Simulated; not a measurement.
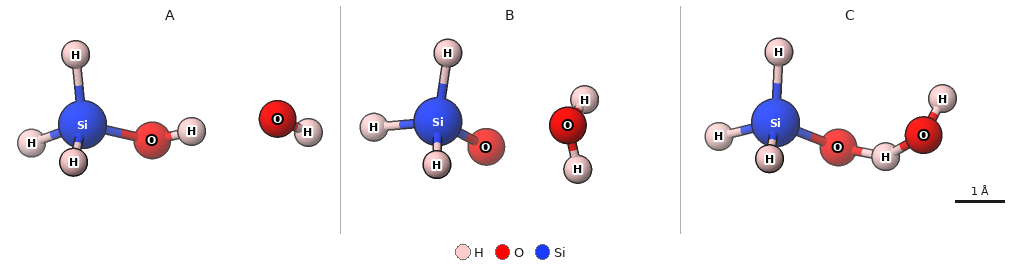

Three geometries of SiH₅O₂ (multiplicity 2): a saddle point and the two minima that it joins, in shuffled order. The picture is a ball-and-stick view, seen at a tilt. Sticks join atoms that are closer than about 1.2 times the sum of their covalent radii (a little more with hydrogen).

Stationary points at PBE0-D4/def2-TZVP, single-point energies with CAM-B3LYP-D4, wB97X-V, SPW92 (LDA), B3LYP-D4, PBE-D4, BHLYP-D4 (def2-TZVPP where no basis is named). The energies are electronic, without zero-point or thermal terms, and both ends are the minima reached downhill from the saddle, with any fragments still in contact.

**Which frame is the transition state, what reaction does it lead through, and what barrier is to be expected?**

Frame C is the saddle point. Counted by bonded pieces, A holds OH + SiH₄O and B holds H₂O + SiH₃O. From A over the saddle to B, a bond forms: H–O (1.93 → 1.18 → 0.96 Å). A bond breaks: H–O (0.97 → 1.14 → 2.47 Å). The saddle has one imaginary mode, 1479i cm⁻¹. With CAM-B3LYP-D4 the barrier is 8.0 kcal/mol from A and 9.5 kcal/mol from B, and B lies 1.5 kcal/mol below A.

```tsv
level	barrier from A (kcal/mol)	barrier from B (kcal/mol)	B less A (kcal/mol)
CAM-B3LYP-D4	8.0	9.5	−1.5
wB97X-V	9.7	11.2	−1.5
SPW92 (LDA)	−11.4	−2.0	−9.4
B3LYP-D4	4.6	7.4	−2.8
PBE-D4	−3.8	2.5	−6.3
BHLYP-D4	16.0	15.4	0.6
```

Time and hardware: 21 timed runs behind this (inputs of 8 atoms) needed 1.5 to 54 s of wall time each (median 5.5 s), on 4 threads (processor not recorded). Among them: PBE-D4/def2-TZVPP (3 runs), 2.4 to 5.5 s each; PBE0-D4/def2-TZVP vibrational analysis (3 runs), 51 to 54 s each. The times give a sense of scale, and aren't a controlled comparison. The program was a development build.
